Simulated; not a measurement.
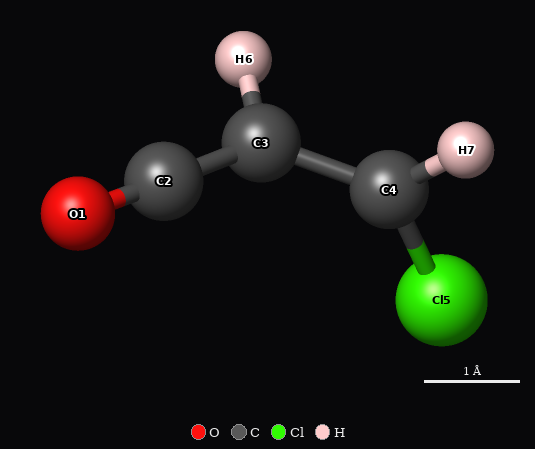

Figure 1. The starting structure (ball-and-stick view, seen at a tilt; atoms are numbered from 1 in the order of the input).

## Run report: C₃H₂ClO (charge +1), molecular dynamics (part 1 of 5)

C₃H₂ClO, charge +1, computed with RKS PBE/def2-SVP.

It belongs to a series of runs on one base structure; here: dynamics from the highest image of the converged band. Figures and captions count atoms from 1; the log counts them from 0 in places.

Input:
```yaml
crystal:
  periodic: [false, false, false]
  atoms:
    - { symbol: O, position_ang: [-0.022115, -2.041398, 1.611338] }
    - { symbol: C, position_ang: [-0.041285, -1.018509, 1.070407] }
    - { symbol: C, position_ang: [-0.084267, 0.178333, 0.466062] }
    - { symbol: C, position_ang: [0.192592, 0.484605, -0.907646] }
    - { symbol: Cl, position_ang: [-0.971132, 0.590254, -2.076328] }
    - { symbol: H, position_ang: [-0.282759, 1.061787, 1.121836] }
    - { symbol: H, position_ang: [1.208965, 0.74493, -1.285667] }
total_charge: 1
basis:
  gaussian: { orbitals: def2-SVP }
hamiltonian:
  xc: pbe
md:
  timestep: 0.5
  n_steps: 200
  ensemble: nve
  temperature: 300.0
  initial_velocities: maxwell_boltzmann
  seed: 11016
```

Launched with:
```bash
dft run input.yaml --threads 2 --pin off --max-ram 3072MiB --backend cpu --events-out ev --progress --plain --runs-dir out
```

The program's output:
```
Engine: dft, aarch64-unknown-linux-gnu
Functional definition: PBE
  parameter kappa = 0.804
  parameter beta = 0.06672455060314922
  exchange = pbe_x(kappa = kappa, mu = beta*pi^2/3)
  correlation = pbe_c(beta = beta)
928 factors; their error is unknown
mean field evaluation 1: about -17666.1998 eV, gradient 8.3e1 eV
mean field evaluation 2: about -17618.2674 eV, gradient 1.5e2 eV
mean field evaluation 4: about -17680.4650 eV, gradient 3.7e1 eV
mean field evaluation 8: about -17683.4399 eV, gradient 2.3e0 eV
mean field evaluation 16: about -17683.4082 eV, gradient 2.9e-3 eV
mean field evaluation 32: about -17682.9821 eV, gradient 5.1e0 eV
mean field -17683.40815431 eV, -649.8532634264 hartree, gradient 5.9e-6 eV, S^2 0.000000; 3 other end points of the search recorded, 0 dependent functions left out
the calculation of the forces begins
reference -17683.40817776 eV, -649.8532642882 hartree; 22, 22 occupied and 62, 62 virtual orbitals, 928 factors
md step     0: t =     0.00 fs  T =   300.0 K  F+E_penalty+E_count = -17683.40815431 eV  E_kin = 0.193890 eV  conserved = -17683.21426431 eV  (78 SCF iters)
these checks for a lower state are left out or cut short: starts, cluster_reference, orbital_swaps, neighbouring_geometries, increment
928 factors; their error is unknown
mean field -17683.40410732 eV, -649.8531147023 hartree, gradient 1.2e-5 eV, S^2 0.000000; 0 other end points of the search recorded, 0 dependent functions left out
the calculation of the forces begins
reference -17683.40413073 eV, -649.8531155626 hartree; 22, 22 occupied and 62, 62 virtual orbitals, 928 factors
md step     1: t =     0.50 fs  T =   293.8 K  F+E_penalty+E_count = -17683.40410732 eV  E_kin = 0.189895 eV  conserved = -17683.21421268 eV  (40 SCF iters)
[... from here on the SCF iterations and repeated set-up lines of each step are left out, up to the last step ...]
md step     2: t =     1.00 fs  T =   277.2 K  F+E_penalty+E_count = -17683.39316218 eV  E_kin = 0.179124 eV  conserved = -17683.21403856 eV  (39 SCF iters)
md step     3: t =     1.50 fs  T =   254.2 K  F+E_penalty+E_count = -17683.37808858 eV  E_kin = 0.164298 eV  conserved = -17683.21379089 eV  (39 SCF iters)
md step     4: t =     2.00 fs  T =   230.9 K  F+E_penalty+E_count = -17683.36276247 eV  E_kin = 0.149207 eV  conserved = -17683.21355564 eV  (39 SCF iters)
md step     5: t =     2.50 fs  T =   212.6 K  F+E_penalty+E_count = -17683.35084223 eV  E_kin = 0.137422 eV  conserved = -17683.21341990 eV  (41 SCF iters)
md step     6: t =     3.00 fs  T =   202.7 K  F+E_penalty+E_count = -17683.34444461 eV  E_kin = 0.131017 eV  conserved = -17683.21342800 eV  (39 SCF iters)
md step     7: t =     3.50 fs  T =   201.0 K  F+E_penalty+E_count = -17683.34347050 eV  E_kin = 0.129912 eV  conserved = -17683.21355874 eV  (37 SCF iters)
md step     8: t =     4.00 fs  T =   204.5 K  F+E_penalty+E_count = -17683.34591577 eV  E_kin = 0.132175 eV  conserved = -17683.21374127 eV  (36 SCF iters)
md step     9: t =     4.50 fs  T =   209.0 K  F+E_penalty+E_count = -17683.34894035 eV  E_kin = 0.135045 eV  conserved = -17683.21389564 eV  (35 SCF iters)
md step    10: t =     5.00 fs  T =   210.6 K  F+E_penalty+E_count = -17683.35010049 eV  E_kin = 0.136132 eV  conserved = -17683.21396801 eV  (34 SCF iters)
md step    11: t =     5.50 fs  T =   207.7 K  F+E_penalty+E_count = -17683.34821081 eV  E_kin = 0.134269 eV  conserved = -17683.21394215 eV  (34 SCF iters)
md step    12: t =     6.00 fs  T =   200.8 K  F+E_penalty+E_count = -17683.34363730 eV  E_kin = 0.129806 eV  conserved = -17683.21383150 eV  (33 SCF iters)
md step    13: t =     6.50 fs  T =   192.6 K  F+E_penalty+E_count = -17683.33811609 eV  E_kin = 0.124450 eV  conserved = -17683.21366576 eV  (33 SCF iters)
md step    14: t =     7.00 fs  T =   186.9 K  F+E_penalty+E_count = -17683.33429172 eV  E_kin = 0.120810 eV  conserved = -17683.21348175 eV  (33 SCF iters)
md step    15: t =     7.50 fs  T =   188.5 K  F+E_penalty+E_count = -17683.33512268 eV  E_kin = 0.121804 eV  conserved = -17683.21331882 eV  (34 SCF iters)
md step    16: t =     8.00 fs  T =   201.2 K  F+E_penalty+E_count = -17683.34323979 eV  E_kin = 0.130025 eV  conserved = -17683.21321483 eV  (34 SCF iters)
md step    17: t =     8.50 fs  T =   227.7 K  F+E_penalty+E_count = -17683.36033836 eV  E_kin = 0.147140 eV  conserved = -17683.21319846 eV  (34 SCF iters)
md step    18: t =     9.00 fs  T =   268.4 K  F+E_penalty+E_count = -17683.38672912 eV  E_kin = 0.173450 eV  conserved = -17683.21327951 eV  (33 SCF iters)
md step    19: t =     9.50 fs  T =   321.5 K  F+E_penalty+E_count = -17683.42119713 eV  E_kin = 0.207755 eV  conserved = -17683.21344190 eV  (33 SCF iters)
md step    20: t =    10.00 fs  T =   383.1 K  F+E_penalty+E_count = -17683.46127008 eV  E_kin = 0.247626 eV  conserved = -17683.21364416 eV  (34 SCF iters)
md step    21: t =    10.50 fs  T =   448.8 K  F+E_penalty+E_count = -17683.50388055 eV  E_kin = 0.290052 eV  conserved = -17683.21382848 eV  (34 SCF iters)
md step    22: t =    11.00 fs  T =   514.2 K  F+E_penalty+E_count = -17683.54627233 eV  E_kin = 0.332335 eV  conserved = -17683.21393767 eV  (34 SCF iters)
md step    23: t =    11.50 fs  T =   577.1 K  F+E_penalty+E_count = -17683.58689023 eV  E_kin = 0.372956 eV  conserved = -17683.21393389 eV  (33 SCF iters)
md step    24: t =    12.00 fs  T =   637.7 K  F+E_penalty+E_count = -17683.62594572 eV  E_kin = 0.412127 eV  conserved = -17683.21381860 eV  (33 SCF iters)
md step    25: t =    12.50 fs  T =   698.9 K  F+E_penalty+E_count = -17683.66536825 eV  E_kin = 0.451727 eV  conserved = -17683.21364166 eV  (33 SCF iters)
md step    26: t =    13.00 fs  T =   765.2 K  F+E_penalty+E_count = -17683.70802447 eV  E_kin = 0.494536 eV  conserved = -17683.21348871 eV  (33 SCF iters)
md step    27: t =    13.50 fs  T =   840.1 K  F+E_penalty+E_count = -17683.75641871 eV  E_kin = 0.542976 eV  conserved = -17683.21344302 eV  (32 SCF iters)
md step    28: t =    14.00 fs  T =   925.1 K  F+E_penalty+E_count = -17683.81144484 eV  E_kin = 0.597903 eV  conserved = -17683.21354162 eV  (33 SCF iters)
md step    29: t =    14.50 fs  T =  1018.2 K  F+E_penalty+E_count = -17683.87183550 eV  E_kin = 0.658081 eV  conserved = -17683.21375492 eV  (33 SCF iters)
md step    30: t =    15.00 fs  T =  1114.9 K  F+E_penalty+E_count = -17683.93459509 eV  E_kin = 0.720588 eV  conserved = -17683.21400676 eV  (33 SCF iters)
md step    31: t =    15.50 fs  T =  1209.8 K  F+E_penalty+E_count = -17683.99612602 eV  E_kin = 0.781908 eV  conserved = -17683.21421772 eV  (33 SCF iters)
md step    32: t =    16.00 fs  T =  1298.3 K  F+E_penalty+E_count = -17684.05341868 eV  E_kin = 0.839079 eV  conserved = -17683.21433969 eV  (33 SCF iters)
md step    33: t =    16.50 fs  T =  1377.7 K  F+E_penalty+E_count = -17684.10478672 eV  E_kin = 0.890422 eV  conserved = -17683.21436522 eV  (33 SCF iters)
md step    34: t =    17.00 fs  T =  1447.7 K  F+E_penalty+E_count = -17684.14999522 eV  E_kin = 0.935679 eV  conserved = -17683.21431606 eV  (32 SCF iters)
md step    35: t =    17.50 fs  T =  1509.7 K  F+E_penalty+E_count = -17684.18993497 eV  E_kin = 0.975707 eV  conserved = -17683.21422752 eV  (33 SCF iters)
md step    36: t =    18.00 fs  T =  1565.8 K  F+E_penalty+E_count = -17684.22608677 eV  E_kin = 1.011952 eV  conserved = -17683.21413507 eV  (34 SCF iters)
md step    37: t =    18.50 fs  T =  1618.3 K  F+E_penalty+E_count = -17684.25996684 eV  E_kin = 1.045897 eV  conserved = -17683.21407001 eV  (34 SCF iters)
md step    38: t =    19.00 fs  T =  1668.9 K  F+E_penalty+E_count = -17684.29264231 eV  E_kin = 1.078585 eV  conserved = -17683.21405686 eV  (33 SCF iters)
md step    39: t =    19.50 fs  T =  1717.9 K  F+E_penalty+E_count = -17684.32436460 eV  E_kin = 1.110255 eV  conserved = -17683.21410999 eV  (34 SCF iters)
md step    40: t =    20.00 fs  T =  1764.1 K  F+E_penalty+E_count = -17684.35436762 eV  E_kin = 1.140138 eV  conserved = -17683.21422960 eV  (33 SCF iters)
md step    41: t =    20.50 fs  T =  1804.9 K  F+E_penalty+E_count = -17684.38088685 eV  E_kin = 1.166489 eV  conserved = -17683.21439835 eV  (33 SCF iters)
md step    42: t =    21.00 fs  T =  1836.4 K  F+E_penalty+E_count = -17684.40144306 eV  E_kin = 1.186862 eV  conserved = -17683.21458131 eV  (32 SCF iters)
md step    43: t =    21.50 fs  T =  1854.6 K  F+E_penalty+E_count = -17684.41338682 eV  E_kin = 1.198656 eV  conserved = -17683.21473050 eV  (32 SCF iters)
md step    44: t =    22.00 fs  T =  1856.5 K  F+E_penalty+E_count = -17684.41463198 eV  E_kin = 1.199837 eV  conserved = -17683.21479487 eV  (30 SCF iters)
md step    45: t =    22.50 fs  T =  1840.8 K  F+E_penalty+E_count = -17684.40442107 eV  E_kin = 1.189684 eV  conserved = -17683.21473671 eV  (33 SCF iters)
md step    46: t =    23.00 fs  T =  1809.3 K  F+E_penalty+E_count = -17684.38387244 eV  E_kin = 1.169321 eV  conserved = -17683.21455156 eV  (32 SCF iters)
md step    47: t =    23.50 fs  T =  1766.6 K  F+E_penalty+E_count = -17684.35601437 eV  E_kin = 1.141732 eV  conserved = -17683.21428208 eV  (33 SCF iters)
md step    48: t =    24.00 fs  T =  1719.2 K  F+E_penalty+E_count = -17684.32511216 eV  E_kin = 1.111101 eV  conserved = -17683.21401161 eV  (32 SCF iters)
md step    49: t =    24.50 fs  T =  1673.5 K  F+E_penalty+E_count = -17684.29539847 eV  E_kin = 1.081568 eV  conserved = -17683.21383090 eV  (32 SCF iters)
md step    50: t =    25.00 fs  T =  1633.8 K  F+E_penalty+E_count = -17684.26970579 eV  E_kin = 1.055913 eV  conserved = -17683.21379244 eV  (34 SCF iters)
md step    51: t =    25.50 fs  T =  1601.1 K  F+E_penalty+E_count = -17684.24867058 eV  E_kin = 1.034787 eV  conserved = -17683.21388346 eV  (32 SCF iters)
md step    52: t =    26.00 fs  T =  1573.4 K  F+E_penalty+E_count = -17684.23090231 eV  E_kin = 1.016863 eV  conserved = -17683.21403912 eV  (34 SCF iters)
md step    53: t =    26.50 fs  T =  1546.9 K  F+E_penalty+E_count = -17684.21394112 eV  E_kin = 0.999759 eV  conserved = -17683.21418230 eV  (34 SCF iters)
md step    54: t =    27.00 fs  T =  1518.1 K  F+E_penalty+E_count = -17684.19543072 eV  E_kin = 0.981171 eV  conserved = -17683.21425976 eV  (33 SCF iters)
md step    55: t =    27.50 fs  T =  1484.9 K  F+E_penalty+E_count = -17684.17397074 eV  E_kin = 0.959717 eV  conserved = -17683.21425343 eV  (33 SCF iters)
md step    56: t =    28.00 fs  T =  1447.1 K  F+E_penalty+E_count = -17684.14944997 eV  E_kin = 0.935279 eV  conserved = -17683.21417147 eV  (33 SCF iters)
md step    57: t =    28.50 fs  T =  1406.4 K  F+E_penalty+E_count = -17684.12296958 eV  E_kin = 0.908936 eV  conserved = -17683.21403356 eV  (33 SCF iters)
md step    58: t =    29.00 fs  T =  1365.8 K  F+E_penalty+E_count = -17684.09656404 eV  E_kin = 0.882702 eV  conserved = -17683.21386185 eV  (33 SCF iters)
md step    59: t =    29.50 fs  T =  1329.4 K  F+E_penalty+E_count = -17684.07285038 eV  E_kin = 0.859169 eV  conserved = -17683.21368179 eV  (34 SCF iters)
md step    60: t =    30.00 fs  T =  1301.4 K  F+E_penalty+E_count = -17684.05461103 eV  E_kin = 0.841086 eV  conserved = -17683.21352534 eV  (33 SCF iters)
md step    61: t =    30.50 fs  T =  1285.5 K  F+E_penalty+E_count = -17684.04427382 eV  E_kin = 0.830844 eV  conserved = -17683.21342935 eV  (33 SCF iters)
md step    62: t =    31.00 fs  T =  1284.1 K  F+E_penalty+E_count = -17684.04332118 eV  E_kin = 0.829895 eV  conserved = -17683.21342611 eV  (33 SCF iters)
md step    63: t =    31.50 fs  T =  1297.0 K  F+E_penalty+E_count = -17684.05179273 eV  E_kin = 0.838267 eV  conserved = -17683.21352551 eV  (30 SCF iters)
md step    64: t =    32.00 fs  T =  1322.1 K  F+E_penalty+E_count = -17684.06814336 eV  E_kin = 0.854442 eV  conserved = -17683.21370168 eV  (32 SCF iters)
md step    65: t =    32.50 fs  T =  1355.0 K  F+E_penalty+E_count = -17684.08965080 eV  E_kin = 0.875755 eV  conserved = -17683.21389534 eV  (32 SCF iters)
md step    66: t =    33.00 fs  T =  1391.5 K  F+E_penalty+E_count = -17684.11333012 eV  E_kin = 0.899295 eV  conserved = -17683.21403532 eV  (33 SCF iters)
md step    67: t =    33.50 fs  T =  1428.0 K  F+E_penalty+E_count = -17684.13701920 eV  E_kin = 0.922948 eV  conserved = -17683.21407154 eV  (32 SCF iters)
md step    68: t =    34.00 fs  T =  1463.9 K  F+E_penalty+E_count = -17684.16012856 eV  E_kin = 0.946124 eV  conserved = -17683.21400495 eV  (33 SCF iters)
md step    69: t =    34.50 fs  T =  1500.4 K  F+E_penalty+E_count = -17684.18362854 eV  E_kin = 0.969737 eV  conserved = -17683.21389107 eV  (33 SCF iters)
md step    70: t =    35.00 fs  T =  1540.2 K  F+E_penalty+E_count = -17684.20922192 eV  E_kin = 0.995411 eV  conserved = -17683.21381130 eV  (33 SCF iters)
md step    71: t =    35.50 fs  T =  1584.9 K  F+E_penalty+E_count = -17684.23813313 eV  E_kin = 1.024308 eV  conserved = -17683.21382539 eV  (33 SCF iters)
md step    72: t =    36.00 fs  T =  1634.4 K  F+E_penalty+E_count = -17684.27022050 eV  E_kin = 1.056285 eV  conserved = -17683.21393548 eV  (33 SCF iters)
md step    73: t =    36.50 fs  T =  1686.3 K  F+E_penalty+E_count = -17684.30392784 eV  E_kin = 1.089838 eV  conserved = -17683.21408994 eV  (32 SCF iters)
md step    74: t =    37.00 fs  T =  1737.3 K  F+E_penalty+E_count = -17684.33702739 eV  E_kin = 1.122807 eV  conserved = -17683.21422036 eV  (32 SCF iters)
md step    75: t =    37.50 fs  T =  1784.5 K  F+E_penalty+E_count = -17684.36762604 eV  E_kin = 1.153346 eV  conserved = -17683.21428023 eV  (33 SCF iters)
md step    76: t =    38.00 fs  T =  1826.7 K  F+E_penalty+E_count = -17684.39486105 eV  E_kin = 1.180600 eV  conserved = -17683.21426152 eV  (32 SCF iters)
md step    77: t =    38.50 fs  T =  1864.2 K  F+E_penalty+E_count = -17684.41902794 eV  E_kin = 1.204841 eV  conserved = -17683.21418715 eV  (33 SCF iters)
md step    78: t =    39.00 fs  T =  1898.7 K  F+E_penalty+E_count = -17684.44124331 eV  E_kin = 1.227153 eV  conserved = -17683.21409077 eV  (33 SCF iters)
md step    79: t =    39.50 fs  T =  1932.4 K  F+E_penalty+E_count = -17684.46292090 eV  E_kin = 1.248918 eV  conserved = -17683.21400271 eV  (33 SCF iters)
md step    80: t =    40.00 fs  T =  1967.1 K  F+E_penalty+E_count = -17684.48529347 eV  E_kin = 1.271350 eV  conserved = -17683.21394309 eV  (33 SCF iters)
md step    81: t =    40.50 fs  T =  2004.0 K  F+E_penalty+E_count = -17684.50909040 eV  E_kin = 1.295167 eV  conserved = -17683.21392317 eV  (32 SCF iters)
md step    82: t =    41.00 fs  T =  2043.0 K  F+E_penalty+E_count = -17684.53436419 eV  E_kin = 1.320415 eV  conserved = -17683.21394930 eV  (29 SCF iters)
md step    83: t =    41.50 fs  T =  2083.2 K  F+E_penalty+E_count = -17684.56041450 eV  E_kin = 1.346389 eV  conserved = -17683.21402501 eV  (32 SCF iters)
md step    84: t =    42.00 fs  T =  2122.3 K  F+E_penalty+E_count = -17684.58578517 eV  E_kin = 1.371638 eV  conserved = -17683.21414731 eV  (31 SCF iters)
md step    85: t =    42.50 fs  T =  2157.0 K  F+E_penalty+E_count = -17684.60838253 eV  E_kin = 1.394084 eV  conserved = -17683.21429882 eV  (32 SCF iters)
md step    86: t =    43.00 fs  T =  2183.8 K  F+E_penalty+E_count = -17684.62581651 eV  E_kin = 1.411375 eV  conserved = -17683.21444176 eV  (32 SCF iters)
md step    87: t =    43.50 fs  T =  2199.4 K  F+E_penalty+E_count = -17684.63602713 eV  E_kin = 1.421504 eV  conserved = -17683.21452283 eV  (32 SCF iters)
md step    88: t =    44.00 fs  T =  2202.7 K  F+E_penalty+E_count = -17684.63809638 eV  E_kin = 1.423602 eV  conserved = -17683.21449408 eV  (33 SCF iters)
md step    89: t =    44.50 fs  T =  2194.9 K  F+E_penalty+E_count = -17684.63292254 eV  E_kin = 1.418578 eV  conserved = -17683.21434438 eV  (32 SCF iters)
md step    90: t =    45.00 fs  T =  2180.4 K  F+E_penalty+E_count = -17684.62330580 eV  E_kin = 1.409187 eV  conserved = -17683.21411925 eV  (33 SCF iters)
md step    91: t =    45.50 fs  T =  2165.0 K  F+E_penalty+E_count = -17684.61316510 eV  E_kin = 1.399252 eV  conserved = -17683.21391290 eV  (33 SCF iters)
md step    92: t =    46.00 fs  T =  2154.2 K  F+E_penalty+E_count = -17684.60606773 eV  E_kin = 1.392249 eV  conserved = -17683.21381913 eV  (31 SCF iters)
md step    93: t =    46.50 fs  T =  2150.6 K  F+E_penalty+E_count = -17684.60378823 eV  E_kin = 1.389911 eV  conserved = -17683.21387719 eV  (31 SCF iters)
md step    94: t =    47.00 fs  T =  2153.3 K  F+E_penalty+E_count = -17684.60570533 eV  E_kin = 1.391655 eV  conserved = -17683.21404983 eV  (31 SCF iters)
md step    95: t =    47.50 fs  T =  2158.6 K  F+E_penalty+E_count = -17684.60935292 eV  E_kin = 1.395101 eV  conserved = -17683.21425181 eV  (32 SCF iters)
md step    96: t =    48.00 fs  T =  2162.0 K  F+E_penalty+E_count = -17684.61170580 eV  E_kin = 1.397303 eV  conserved = -17683.21440281 eV  (32 SCF iters)
md step    97: t =    48.50 fs  T =  2159.9 K  F+E_penalty+E_count = -17684.61042136 eV  E_kin = 1.395957 eV  conserved = -17683.21446391 eV  (32 SCF iters)
md step    98: t =    49.00 fs  T =  2150.8 K  F+E_penalty+E_count = -17684.60447866 eV  E_kin = 1.390038 eV  conserved = -17683.21444069 eV  (31 SCF iters)
md step    99: t =    49.50 fs  T =  2134.9 K  F+E_penalty+E_count = -17684.59414010 eV  E_kin = 1.379776 eV  conserved = -17683.21436375 eV  (32 SCF iters)
md step   100: t =    50.00 fs  T =  2113.9 K  F+E_penalty+E_count = -17684.58050889 eV  E_kin = 1.366243 eV  conserved = -17683.21426589 eV  (32 SCF iters)
md step   101: t =    50.50 fs  T =  2090.1 K  F+E_penalty+E_count = -17684.56502531 eV  E_kin = 1.350856 eV  conserved = -17683.21416943 eV  (30 SCF iters)
md step   102: t =    51.00 fs  T =  2065.7 K  F+E_penalty+E_count = -17684.54911708 eV  E_kin = 1.335035 eV  conserved = -17683.21408209 eV  (33 SCF iters)
md step   103: t =    51.50 fs  T =  2042.5 K  F+E_penalty+E_count = -17684.53405770 eV  E_kin = 1.320054 eV  conserved = -17683.21400375 eV  (33 SCF iters)
md step   104: t =    52.00 fs  T =  2022.3 K  F+E_penalty+E_count = -17684.52094883 eV  E_kin = 1.307013 eV  conserved = -17683.21393557 eV  (33 SCF iters)
md step   105: t =    52.50 fs  T =  2006.5 K  F+E_penalty+E_count = -17684.51069388 eV  E_kin = 1.296807 eV  conserved = -17683.21388659 eV  (32 SCF iters)
md step   106: t =    53.00 fs  T =  1996.0 K  F+E_penalty+E_count = -17684.50386358 eV  E_kin = 1.289991 eV  conserved = -17683.21387267 eV  (33 SCF iters)
md step   107: t =    53.50 fs  T =  1990.7 K  F+E_penalty+E_count = -17684.50047202 eV  E_kin = 1.286568 eV  conserved = -17683.21390395 eV  (32 SCF iters)
md step   108: t =    54.00 fs  T =  1989.6 K  F+E_penalty+E_count = -17684.49983350 eV  E_kin = 1.285861 eV  conserved = -17683.21397238 eV  (32 SCF iters)
md step   109: t =    54.50 fs  T =  1990.8 K  F+E_penalty+E_count = -17684.50070922 eV  E_kin = 1.286667 eV  conserved = -17683.21404192 eV  (32 SCF iters)
md step   110: t =    55.00 fs  T =  1992.5 K  F+E_penalty+E_count = -17684.50184600 eV  E_kin = 1.287783 eV  conserved = -17683.21406290 eV  (32 SCF iters)
md step   111: t =    55.50 fs  T =  1994.0 K  F+E_penalty+E_count = -17684.50271053 eV  E_kin = 1.288709 eV  conserved = -17683.21400179 eV  (33 SCF iters)
md step   112: t =    56.00 fs  T =  1996.2 K  F+E_penalty+E_count = -17684.50398595 eV  E_kin = 1.290116 eV  conserved = -17683.21386984 eV  (32 SCF iters)
```

Cost: the PBE/def2-SVP dynamics run behind this (7 atoms in its input) took 3.1 min of wall time on 2 threads of Arm Neoverse V2, with a peak memory of 0.11 GiB. The host was shared, so the time is rough. The program was a development build.
